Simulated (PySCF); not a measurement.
## Electronic structure of C3H5OPSi in real space

```
atom    x (Å)    y (Å)    z (Å)
  Si  -1.9948   0.0103  -0.2032
   C  -0.1185   0.0736  -0.1326
   C   0.6565  -0.4807   0.8357
   O   1.9752  -0.3275   0.7105
   C   2.2696   0.3714  -0.3922
   P   0.9347   0.8746  -1.3299
   H  -2.4588  -0.7408   0.9653
   H  -2.3985  -0.6607  -1.4403
   H  -2.5151   1.3786  -0.1758
   H   0.3364  -1.0342   1.7014
   H   3.3188   0.5381  -0.5649
```

Geometry: GFN2-xTB.

Computed with PBE0/pcSseg-1, SCF density, gas phase, non-relativistic in PySCF.

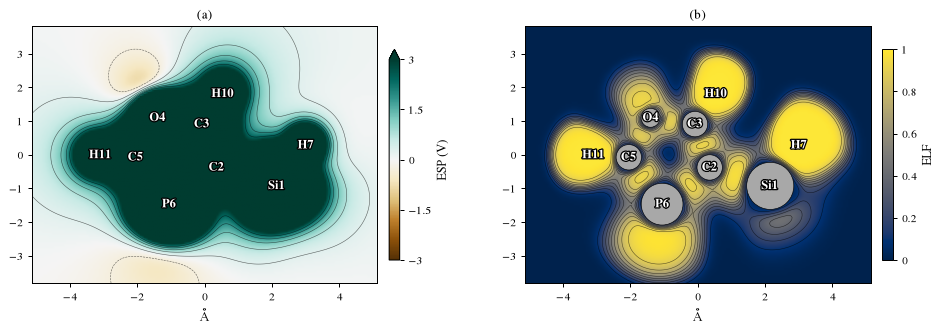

Figure 1. (a) electrostatic potential; (b) electron localisation function on the plane of atoms C3, C2 and P6. Grey discs cover the atomic cores in the ELF map.

Describe what can be read from this map.

Answer. The plane passes through Si, C, O, P and H nuclei.
C–O (1.33 Å): the ELF peaks at about 0.90 between the atoms (a shared but strongly polarised pair).
C–C (1.36 Å): the ELF peaks at about 0.90 between the atoms; localised, covalent bonding.
C–P (1.71 Å): the ELF peaks at about 0.95 between the atoms, as expected for a covalent bond.
C–Si (1.88 Å): the ELF peaks at about 0.95 between the atoms: localised, covalent bonding.
C–H (1.08 Å): the ELF climbs to about 1 towards the hydrogen, as it does in any bond to H; a covalent bond by its length.
The ELF also peaks beside P6 and O4, away from the bonds: lone-pair regions.
In this plane, outside the dense part of the molecule, the potential is most negative (−0.8 V) near O4.

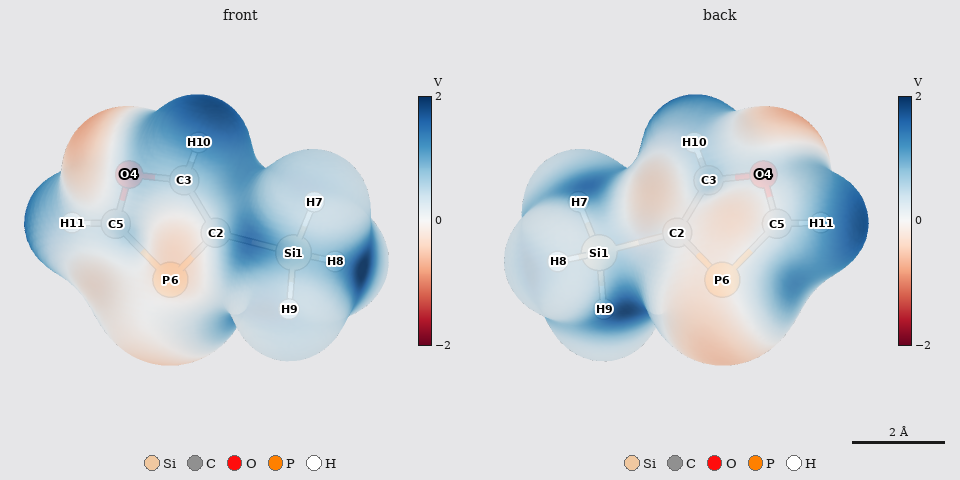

Figure 2. The molecular electrostatic potential painted on the density surface at 0.004 e/bohr³, seen from the front and from behind; the colour scale runs from red (negative) to blue (positive).

Where is the surface potential most negative and most positive?

Answer. The most negative region (about −0.7 V) lies over O4, the most positive (about +1.9 V) over Si1.

How polar is the molecule by this calculation?

Answer. Its dipole moment is 1.09 D.

The PBE0/pcSseg-1 NMR shielding run behind this (11 atoms in its input) took 15 s (wall time) on one thread of Arm Neoverse V2, with a peak memory of 0.69 GiB. The host was shared, so the time is rough.
